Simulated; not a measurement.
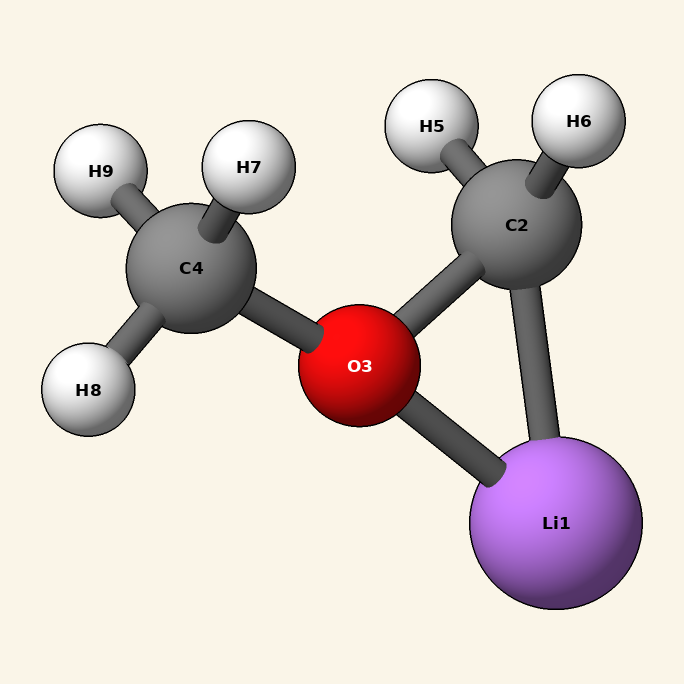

The questions are on Mulliken charges. The geometry was computed by an optimisation with PBE0-D4/def2-TZVP. No frequency run is at hand to confirm it as a minimum. Level of theory: RKS PBE0-D4/def2-TZVP.

Give the Mulliken charges atom by atom.

```tsv
atom	value (e)
Li1	0.73
C2	−0.66
O3	−0.40
C4	−0.17
H5	0.09
H6	0.09
H7	0.11
H8	0.10
H9	0.11
```

Mulliken values depend strongly on the basis set and can even reverse the polarity of a bond.

Cost: the PBE0-D4/def2-TZVP run behind this (9 atoms in its input) took 14 s on 2 threads of Arm Neoverse V2. The host was shared with other jobs. The program was a development build.
